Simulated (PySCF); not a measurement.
# C₃H₅B: core binding energies at several levels of theory

Aim: compute the core binding energies of C₃H₅B (`BCC#C`) at several levels, and see how far they spread and what each costs.

Computed with PySCF 2.14.0, with density-fitted response routines of our own, on a single molecule in the gas phase. Atoms count from 0, in the outputs and in this text.

## Step 1: The starting structure

9 atoms, charge 0, multiplicity 1; geometry from: GFN2-xTB. The atoms were then displaced at random by about 0.01 Å, so the start is not that level's minimum.

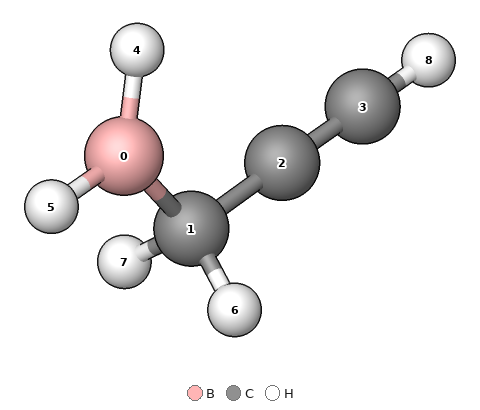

The starting geometry (boron pink, carbon grey, hydrogen white), atoms numbered.

## Step 2: Geometry optimisation at PBE0-D3(BJ)/def2-SVP

Job settings and geometry (Å):

```
{"job": {"xc": "PBE0", "basis": "def2-SVP", "d3": "d3bj", "grid": 1, "shake": 0.01, "kind": "geom"}, "charge": 0, "multiplicity": 1}
B     -1.288700     0.752340     0.106880
C     -0.429760    -0.521990    -0.000310
C      0.988090    -0.321360    -0.072660
C      2.226020    -0.154170    -0.119260
H     -0.842970     1.839140     0.023280
H     -2.468180     0.652000     0.232220
H     -0.634670    -1.193700     0.837940
H     -0.720720    -1.062870    -0.900290
H      3.228690    -0.006540    -0.141520
```

Run with:

```console
$ OMP_NUM_THREADS=1 python probes_run.py task.json out
```

One launch serves the whole session: the jobs run in the order shown.

What it wrote:

```text
step   0  E = -141.78121685  max force = 0.129488
step   1  E = -141.78793004  max force = 0.013164
step   2  E = -141.78910484  max force = 0.006694
step   3  E = -141.78981796  max force = 0.003377
step   4  E = -141.78992753  max force = 0.001395
step   5  E = -141.78996312  max force = 0.001182
step   6  E = -141.78997256  max force = 0.000556
step   7  E = -141.78997437  max force = 0.000121
optimisation converged
```

It took 24 s on 1 thread of Arm Neoverse N1, shared host; peak memory 0.34 GiB.

Along the way:

| step | energy from step 0 (eV) | largest force component (eV/Å) |
| --- | --- | --- |
| 0 | 0.0000 | 6.6585 |
| 1 | -0.1827 | 0.6769 |
| 2 | -0.2146 | 0.3442 |
| 3 | -0.2340 | 0.1737 |
| 4 | -0.2370 | 0.0717 |
| 5 | -0.2380 | 0.0608 |
| 6 | -0.2383 | 0.0286 |
| 7 | -0.2383 | 0.0062 |

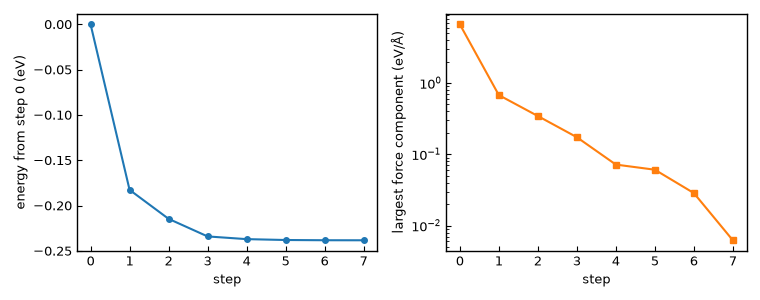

Energy and largest force along the relaxation.

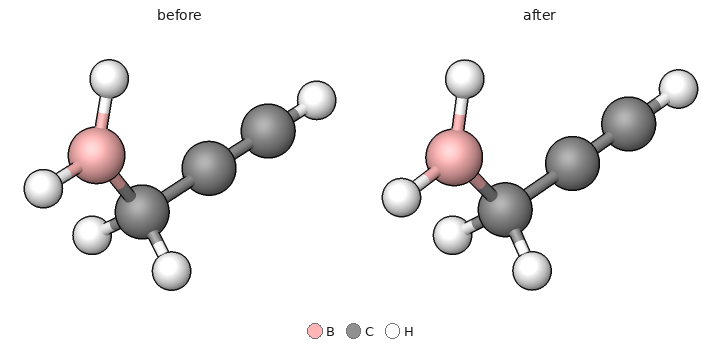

The geometry before (left) and after (right).

Close pairs (by a distance rule), those that changed most:

| bond | before (Å) | after (Å) | change (Å) |
| --- | --- | --- | --- |
| C3–H8 | 1.014 | 1.074 | +0.060 |
| C2–C3 | 1.250 | 1.211 | -0.039 |
| B0–H4 | 1.178 | 1.207 | +0.029 |
| B0–C1 | 1.541 | 1.567 | +0.026 |
| C1–H7 | 1.090 | 1.111 | +0.021 |
| B0–H5 | 1.190 | 1.210 | +0.019 |
| C1–C2 | 1.434 | 1.452 | +0.018 |
| C1–H6 | 1.094 | 1.107 | +0.014 |

The final coordinates are the input of the step that follows.

| at the end point | value |
| --- | --- |
| rotational constants (GHz, main isotopes) | 32.165, 4.543, 4.079 |
| dipole moment (D) | 0.81 |

## Step 3: X-ray photoelectron lines: SCAN, X2C

Job settings and geometry (Å):

```
{"job": {"kind": "xps"}, "charge": 0, "multiplicity": 1}
B     -1.337894     0.707224     0.100659
C     -0.379529    -0.528557     0.006541
C      1.050866    -0.287380    -0.062552
C      2.240771    -0.067744    -0.114829
H     -0.937501     1.843297     0.027408
H     -2.522130     0.495579     0.227714
H     -0.627509    -1.220482     0.834832
H     -0.725419    -1.084541    -0.890939
H      3.296094     0.125607    -0.162292
```

Method: delta-SCF UKS SCAN, pcX-2 on the ionised atom, pcseg-1 elsewhere, spin-free X2C.

What it wrote:

```text
ground state, core basis on atom 0 (B), 112 functions
  cycle   1  E = -141.97718350  |g| = 4.00e-01
  cycle   2  E = -141.97664805  |g| = 3.96e-01
  cycle   3  E = -142.02414990  |g| = 3.00e-02
  cycle   4  E = -142.02426137  |g| = 2.51e-02
  cycle   5  E = -142.02438785  |g| = 1.14e-02
  cycle   6  E = -142.02442546  |g| = 2.03e-03
  cycle   7  E = -142.02442536  |g| = 4.13e-04
  E(ground) = -142.03082316 Eh
hole in B 1s of atom 0
  cycle   1  E = -134.39368742  |g| = 1.14e+00
  cycle   2  E = -132.33886528  |g| = 1.99e+00
  cycle   3  E = -134.56177708  |g| = 5.85e-01
  cycle   4  E = -134.69769083  |g| = 3.97e-01
  cycle   5  E = -134.77916281  |g| = 2.11e-01
  cycle   6  E = -134.80719079  |g| = 8.34e-02
  cycle   7  E = -134.78923484  |g| = 1.74e-01
  cycle   8  E = -134.80103353  |g| = 1.24e-01
  cycle   9  E = -134.81045749  |g| = 5.65e-02
  cycle  10  E = -134.81250113  |g| = 2.12e-02
  cycle  11  E = -134.81276936  |g| = 9.93e-03
  cycle  12  E = -134.81284513  |g| = 2.49e-03
  cycle  13  E = -134.81285191  |g| = 1.17e-03
  cycle  14  E = -134.81285266  |g| = 1.43e-03
  cycle  15  E = -134.81285404  |g| = 3.63e-04
  E(ion) = -134.81876411 Eh   <S^2> = 1.2241   hole on atom = 1.000   binding energy = 196.250 eV
ground state, core basis on atom 1 (C), 112 functions
  cycle   1  E = -142.03276589  |g| = 5.69e-02
  cycle   2  E = -142.03273824  |g| = 1.73e-02
  cycle   3  E = -142.03265240  |g| = 2.51e-02
  cycle   4  E = -142.03278990  |g| = 9.48e-03
  cycle   5  E = -142.03281438  |g| = 3.78e-04
  cycle   6  E = -142.03281529  |g| = 9.23e-05
  E(ground) = -142.03785979 Eh
hole in C 1s of atom 1
  cycle   1  E = -130.76624617  |g| = 1.51e+00
  cycle   2  E = -130.01768652  |g| = 1.83e+00
  cycle   3  E = -131.08829570  |g| = 6.76e-01
  cycle   4  E = -131.19318380  |g| = 4.91e-01
  cycle   5  E = -131.32295050  |g| = 6.65e-02
  cycle   6  E = -131.32479275  |g| = 2.05e-02
  cycle   7  E = -131.32503914  |g| = 5.74e-03
  cycle   8  E = -131.32507429  |g| = 2.62e-03
  cycle   9  E = -131.32509235  |g| = 1.86e-03
  cycle  10  E = -131.32510695  |g| = 1.27e-03
  cycle  11  E = -131.32511729  |g| = 8.25e-04
  cycle  12  E = -131.32512346  |g| = 4.35e-04
  E(ion) = -131.32869558 Eh   <S^2> = 0.7707   hole on atom = 1.000   binding energy = 291.411 eV
ground state, core basis on atom 2 (C), 112 functions
  cycle   1  E = -142.03791369  |g| = 5.86e-02
  cycle   2  E = -142.03766371  |g| = 3.70e-02
  cycle   3  E = -142.03728653  |g| = 5.28e-02
  cycle   4  E = -142.03798369  |g| = 1.02e-02
  cycle   5  E = -142.03801129  |g| = 3.59e-04
  cycle   6  E = -142.03801151  |g| = 1.33e-04
  E(ground) = -142.04358514 Eh
hole in C 1s of atom 2
  cycle   1  E = -130.79070014  |g| = 1.51e+00
  cycle   2  E = -129.75744999  |g| = 2.00e+00
  cycle   3  E = -130.97734814  |g| = 8.96e-01
  cycle   4  E = -131.29071503  |g| = 3.24e-01
  cycle   5  E = -131.34968186  |g| = 8.77e-02
  cycle   6  E = -131.35453525  |g| = 2.56e-02
  cycle   7  E = -131.35523358  |g| = 1.24e-02
  cycle   8  E = -131.35560317  |g| = 8.72e-03
  cycle   9  E = -131.35588351  |g| = 5.11e-03
  cycle  10  E = -131.35597231  |g| = 2.61e-03
  cycle  11  E = -131.35598722  |g| = 1.26e-03
  cycle  12  E = -131.35598990  |g| = 5.59e-04
  cycle  13  E = -131.35599065  |g| = 2.82e-04
  E(ion) = -131.36019650 Eh   <S^2> = 0.8763   hole on atom = 1.000   binding energy = 290.710 eV
ground state, core basis on atom 3 (C), 112 functions
  cycle   1  E = -142.03740762  |g| = 6.36e-02
  cycle   2  E = -142.03575447  |g| = 8.57e-02
  cycle   3  E = -142.03707390  |g| = 4.72e-02
  cycle   4  E = -142.03765736  |g| = 5.64e-03
  cycle   5  E = -142.03766595  |g| = 4.53e-04
  E(ground) = -142.04299912 Eh
hole in C 1s of atom 3
  cycle   1  E = -130.80522255  |g| = 1.50e+00
  cycle   2  E = -129.75532293  |g| = 1.94e+00
  cycle   3  E = -131.15566274  |g| = 6.63e-01
  cycle   4  E = -131.30114593  |g| = 3.78e-01
  cycle   5  E = -131.36795169  |g| = 1.20e-01
  cycle   6  E = -131.37612006  |g| = 3.56e-02
  cycle   7  E = -131.37693488  |g| = 1.20e-02
  cycle   8  E = -131.37722444  |g| = 7.53e-03
  cycle   9  E = -131.37740849  |g| = 4.94e-03
  cycle  10  E = -131.37745466  |g| = 2.07e-03
  cycle  11  E = -131.37745892  |g| = 7.62e-04
  cycle  12  E = -131.37746002  |g| = 2.45e-04
  E(ion) = -131.38151265 Eh   <S^2> = 0.8335   hole on atom = 1.000   binding energy = 290.114 eV
```

Wall time 27 s (1 thread of Arm Neoverse N1, shared host); peak memory 0.37 GiB.

Binding energies by hole, beside the orbital energy of the ground state; the difference holds orbital relaxation and, for a density functional, its self-interaction error:

| hole | stands for | environment | ΔSCF (eV) | −ε (eV) | ⟨S²⟩ |
| --- | --- | --- | --- | --- | --- |
| B1s on B0 | B0 | boron bonded to C, 2 H | 196.25 (doubtful) | 180.7 | 1.224 |
| C1s on C1 | C1 | propargylic sp3 CH2 bonded to B | 291.41 | 274.2 | 0.771 |
| C1s on C2 | C2 | alkyne carbon | 290.71 (doubtful) | 273.7 | 0.876 |
| C1s on C3 | C3 | terminal alkyne carbon | 290.11 | 273.3 | 0.833 |

Doubtful: the ion did not converge, its hole moved, or its ⟨S²⟩ is well above 0.75.

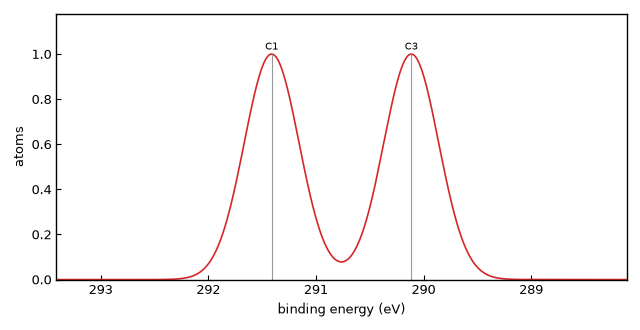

The C1s photoelectron lines, weighted by the number of atoms. Only 2 of the 3 C atoms are covered by sound results. Lines are broadened to a width of 0.60 eV (Gaussian).

## Step 4: X-ray photoelectron lines: B3LYP, X2C

The job, as its differences from that of step 3:

```diff
@@ -1,2 +1,2 @@
-{"job": {"kind": "xps"}, "charge": 0, "multiplicity": 1}
+{"job": {"kind": "xps", "xc": "B3LYP"}, "charge": 0, "multiplicity": 1}
 B     -1.337894     0.707224     0.100659
```

With the program's defaults for keys left out, this is: delta-SCF UKS B3LYP, pcX-2 on the ionised atom, pcseg-1 elsewhere, spin-free X2C.

What it wrote:

```text
ground state, core basis on atom 0 (B), 112 functions
  cycle   1  E = -142.09458707  |g| = 3.28e-01
  cycle   2  E = -142.10048967  |g| = 2.93e-01
  cycle   3  E = -142.12520477  |g| = 3.77e-02
  cycle   4  E = -142.12517169  |g| = 4.11e-02
  cycle   5  E = -142.12560452  |g| = 4.63e-03
  cycle   6  E = -142.12560941  |g| = 1.23e-03
  cycle   7  E = -142.12561034  |g| = 1.45e-04
  E(ground) = -142.12565724 Eh
hole in B 1s of atom 0
  cycle   1  E = -134.48162769  |g| = 1.15e+00
  cycle   2  E = -132.59770282  |g| = 1.92e+00
  cycle   3  E = -134.68032950  |g| = 5.54e-01
  cycle   4  E = -134.87094640  |g| = 1.97e-01
  cycle   5  E = -134.87031148  |g| = 2.07e-01
  cycle   6  E = -134.89183369  |g| = 4.73e-02
  cycle   7  E = -134.89327714  |g| = 2.50e-02
  cycle   8  E = -134.89379890  |g| = 1.87e-02
  cycle   9  E = -134.89428267  |g| = 8.93e-03
  cycle  10  E = -134.89434007  |g| = 1.37e-03
  cycle  11  E = -134.89434328  |g| = 2.90e-03
  cycle  12  E = -134.89434862  |g| = 6.05e-04
  cycle  13  E = -134.89434868  |g| = 3.52e-04
  E(ion) = -134.89444015 Eh   <S^2> = 1.0146   hole on atom = 1.000   binding energy = 196.771 eV
ground state, core basis on atom 1 (C), 112 functions
  cycle   1  E = -142.13152287  |g| = 4.19e-02
  cycle   2  E = -142.13146441  |g| = 1.99e-02
  cycle   3  E = -142.13136646  |g| = 2.77e-02
  cycle   4  E = -142.13155805  |g| = 5.27e-03
  cycle   5  E = -142.13156435  |g| = 2.45e-04
  E(ground) = -142.13156022 Eh
hole in C 1s of atom 1
  cycle   1  E = -130.87060714  |g| = 1.51e+00
  cycle   2  E = -130.31260498  |g| = 1.73e+00
  cycle   3  E = -131.28975092  |g| = 5.19e-01
  cycle   4  E = -131.33400258  |g| = 4.13e-01
  cycle   5  E = -131.42063217  |g| = 4.05e-02
  cycle   6  E = -131.42137411  |g| = 1.17e-02
  cycle   7  E = -131.42145644  |g| = 1.52e-03
  cycle   8  E = -131.42145947  |g| = 6.50e-04
  cycle   9  E = -131.42146010  |g| = 2.81e-04
  E(ion) = -131.42143916 Eh   <S^2> = 0.7589   hole on atom = 1.000   binding energy = 291.437 eV
ground state, core basis on atom 2 (C), 112 functions
  cycle   1  E = -142.13674954  |g| = 4.51e-02
  cycle   2  E = -142.13655291  |g| = 3.44e-02
  cycle   3  E = -142.13657234  |g| = 3.27e-02
  cycle   4  E = -142.13682897  |g| = 5.97e-03
  cycle   5  E = -142.13683853  |g| = 2.58e-04
  E(ground) = -142.13680829 Eh
hole in C 1s of atom 2
  cycle   1  E = -130.89264857  |g| = 1.52e+00
  cycle   2  E = -129.98877397  |g| = 1.96e+00
  cycle   3  E = -131.20158887  |g| = 7.39e-01
  cycle   4  E = -131.40300729  |g| = 2.78e-01
  cycle   5  E = -131.44437369  |g| = 5.36e-02
  cycle   6  E = -131.44603658  |g| = 1.40e-02
  cycle   7  E = -131.44620217  |g| = 5.15e-03
  cycle   8  E = -131.44627163  |g| = 3.08e-03
  cycle   9  E = -131.44631584  |g| = 1.07e-03
  cycle  10  E = -131.44631869  |g| = 3.12e-04
  E(ion) = -131.44624676 Eh   <S^2> = 0.7873   hole on atom = 1.000   binding energy = 290.905 eV
ground state, core basis on atom 3 (C), 112 functions
  cycle   1  E = -142.13631588  |g| = 4.62e-02
  cycle   2  E = -142.13579813  |g| = 5.05e-02
  cycle   3  E = -142.13619104  |g| = 3.11e-02
  cycle   4  E = -142.13643201  |g| = 2.07e-03
  cycle   5  E = -142.13643368  |g| = 1.81e-04
  E(ground) = -142.13643358 Eh
hole in C 1s of atom 3
  cycle   1  E = -130.90549980  |g| = 1.51e+00
  cycle   2  E = -130.06884136  |g| = 1.89e+00
  cycle   3  E = -131.31469966  |g| = 5.73e-01
  cycle   4  E = -131.42257788  |g| = 2.97e-01
  cycle   5  E = -131.46522563  |g| = 6.01e-02
  cycle   6  E = -131.46726511  |g| = 1.73e-02
  cycle   7  E = -131.46745342  |g| = 4.80e-03
  cycle   8  E = -131.46750125  |g| = 2.55e-03
  cycle   9  E = -131.46752453  |g| = 1.19e-03
  cycle  10  E = -131.46752767  |g| = 3.74e-04
  E(ion) = -131.46750307 Eh   <S^2> = 0.7789   hole on atom = 1.000   binding energy = 290.316 eV
```

Wall time 24 s (1 thread of Arm Neoverse N1, shared host); peak memory 0.42 GiB.

The holes in one table. −ε is the ground-state orbital energy:

| hole | stands for | environment | ΔSCF (eV) | −ε (eV) | ⟨S²⟩ |
| --- | --- | --- | --- | --- | --- |
| B1s on B0 | B0 | boron bonded to C, 2 H | 196.77 (doubtful) | 184.3 | 1.015 |
| C1s on C1 | C1 | propargylic sp3 CH2 bonded to B | 291.44 | 277.5 | 0.759 |
| C1s on C2 | C2 | alkyne carbon | 290.90 | 277.1 | 0.787 |
| C1s on C3 | C3 | terminal alkyne carbon | 290.32 | 276.7 | 0.779 |

Doubtful: the ion did not converge, its hole moved, or its ⟨S²⟩ is well above 0.75.

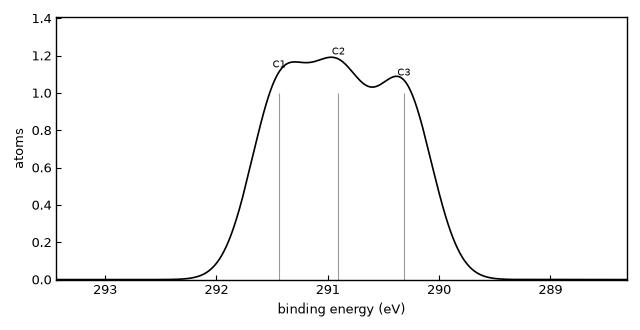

The C1s photoelectron lines, weighted by the number of atoms. Lines are broadened to a width of 0.60 eV (Gaussian).

## Step 5: Core-electron binding energies: PBE0, X2C

The job, as its differences from that of step 4:

```diff
@@ -1,2 +1,2 @@
-{"job": {"kind": "xps", "xc": "B3LYP"}, "charge": 0, "multiplicity": 1}
+{"job": {"kind": "xps", "xc": "PBE0"}, "charge": 0, "multiplicity": 1}
 B     -1.337894     0.707224     0.100659
```

Method: delta-SCF UKS PBE0, pcX-2 on the ionised atom, pcseg-1 elsewhere, spin-free X2C.

What it wrote:

```text
ground state, core basis on atom 0 (B), 112 functions
  cycle   1  E = -141.89848579  |g| = 2.97e-01
  cycle   2  E = -141.90738292  |g| = 2.38e-01
  cycle   3  E = -141.92337271  |g| = 3.93e-02
  cycle   4  E = -141.92340787  |g| = 3.93e-02
  cycle   5  E = -141.92380171  |g| = 3.45e-03
  cycle   6  E = -141.92380492  |g| = 9.02e-04
  cycle   7  E = -141.92380531  |g| = 8.34e-05
  E(ground) = -141.92386269 Eh
hole in B 1s of atom 0
  cycle   1  E = -134.30460431  |g| = 1.15e+00
  cycle   2  E = -132.56575886  |g| = 1.82e+00
  cycle   3  E = -134.50036757  |g| = 5.55e-01
  cycle   4  E = -134.69488385  |g| = 1.78e-01
  cycle   5  E = -134.69556509  |g| = 1.88e-01
  cycle   6  E = -134.71305096  |g| = 5.33e-02
  cycle   7  E = -134.71474202  |g| = 3.44e-02
  cycle   8  E = -134.71546512  |g| = 2.78e-02
  cycle   9  E = -134.71642822  |g| = 1.46e-02
  cycle  10  E = -134.71660310  |g| = 2.46e-03
  cycle  11  E = -134.71661298  |g| = 3.58e-03
  cycle  12  E = -134.71662177  |g| = 8.85e-04
  cycle  13  E = -134.71662319  |g| = 3.80e-04
  E(ion) = -134.71672937 Eh   <S^2> = 1.0676   hole on atom = 1.000   binding energy = 196.116 eV
ground state, core basis on atom 1 (C), 112 functions
  cycle   1  E = -141.93081332  |g| = 5.77e-02
  cycle   2  E = -141.93077246  |g| = 1.71e-02
  cycle   3  E = -141.93062219  |g| = 2.96e-02
  cycle   4  E = -141.93084380  |g| = 3.43e-03
  cycle   5  E = -141.93084614  |g| = 1.56e-04
  E(ground) = -141.93087399 Eh
hole in C 1s of atom 1
  cycle   1  E = -130.68965905  |g| = 1.51e+00
  cycle   2  E = -130.27055640  |g| = 1.61e+00
  cycle   3  E = -131.12644422  |g| = 4.82e-01
  cycle   4  E = -131.17291748  |g| = 3.63e-01
  cycle   5  E = -131.23911283  |g| = 3.37e-02
  cycle   6  E = -131.23963158  |g| = 9.20e-03
  cycle   7  E = -131.23968436  |g| = 1.64e-03
  cycle   8  E = -131.23968835  |g| = 7.39e-04
  cycle   9  E = -131.23968988  |g| = 3.04e-04
  E(ion) = -131.23970600 Eh   <S^2> = 0.7618   hole on atom = 1.000   binding energy = 290.921 eV
ground state, core basis on atom 2 (C), 112 functions
  cycle   1  E = -141.93585147  |g| = 6.04e-02
  cycle   2  E = -141.93576871  |g| = 2.63e-02
  cycle   3  E = -141.93564771  |g| = 3.42e-02
  cycle   4  E = -141.93592184  |g| = 6.49e-03
  cycle   5  E = -141.93593273  |g| = 1.61e-04
  E(ground) = -141.93592282 Eh
hole in C 1s of atom 2
  cycle   1  E = -130.71066174  |g| = 1.52e+00
  cycle   2  E = -129.96298329  |g| = 1.85e+00
  cycle   3  E = -131.05031688  |g| = 6.92e-01
  cycle   4  E = -131.23159571  |g| = 2.44e-01
  cycle   5  E = -131.26328777  |g| = 4.53e-02
  cycle   6  E = -131.26455753  |g| = 1.24e-02
  cycle   7  E = -131.26476373  |g| = 6.34e-03
  cycle   8  E = -131.26490883  |g| = 3.96e-03
  cycle   9  E = -131.26499572  |g| = 1.06e-03
  cycle  10  E = -131.26499806  |g| = 3.67e-04
  E(ion) = -131.26494750 Eh   <S^2> = 0.8091   hole on atom = 1.000   binding energy = 290.372 eV
ground state, core basis on atom 3 (C), 112 functions
  cycle   1  E = -141.93485778  |g| = 6.20e-02
  cycle   2  E = -141.93433185  |g| = 5.15e-02
  cycle   3  E = -141.93452155  |g| = 4.35e-02
  cycle   4  E = -141.93499610  |g| = 4.18e-04
  cycle   5  E = -141.93499653  |g| = 1.12e-04
  E(ground) = -141.93501865 Eh
hole in C 1s of atom 3
  cycle   1  E = -130.72422238  |g| = 1.51e+00
  cycle   2  E = -130.05456453  |g| = 1.77e+00
  cycle   3  E = -131.14587157  |g| = 5.53e-01
  cycle   4  E = -131.25323861  |g| = 2.57e-01
  cycle   5  E = -131.28525705  |g| = 4.89e-02
  cycle   6  E = -131.28666232  |g| = 1.48e-02
  cycle   7  E = -131.28684211  |g| = 5.67e-03
  cycle   8  E = -131.28693142  |g| = 3.23e-03
  cycle   9  E = -131.28697762  |g| = 1.32e-03
  cycle  10  E = -131.28698163  |g| = 3.85e-04
  E(ion) = -131.28697526 Eh   <S^2> = 0.7931   hole on atom = 1.000   binding energy = 289.748 eV
```

Wall time 23 s (1 thread of Arm Neoverse N1, shared host); peak memory 0.42 GiB.

The holes in one table. −ε is the ground-state orbital energy:

| hole | stands for | environment | ΔSCF (eV) | −ε (eV) | ⟨S²⟩ |
| --- | --- | --- | --- | --- | --- |
| B1s on B0 | B0 | boron bonded to C, 2 H | 196.12 (doubtful) | 185.2 | 1.068 |
| C1s on C1 | C1 | propargylic sp3 CH2 bonded to B | 290.92 | 278.9 | 0.762 |
| C1s on C2 | C2 | alkyne carbon | 290.37 | 278.5 | 0.809 |
| C1s on C3 | C3 | terminal alkyne carbon | 289.75 | 278.1 | 0.793 |

Doubtful: the ion did not converge, its hole moved, or its ⟨S²⟩ is well above 0.75.

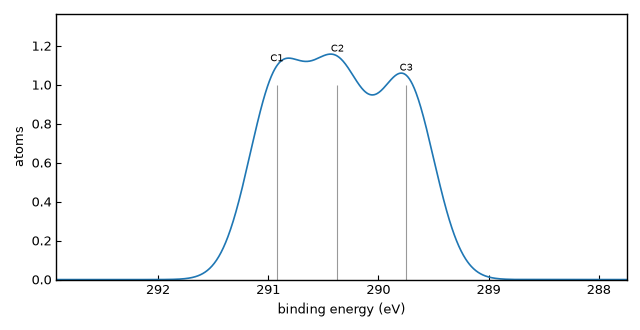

The C1s photoelectron lines, weighted by the number of atoms. Lines are broadened to a width of 0.60 eV (Gaussian).

(Part 1 of 3 ends here.)
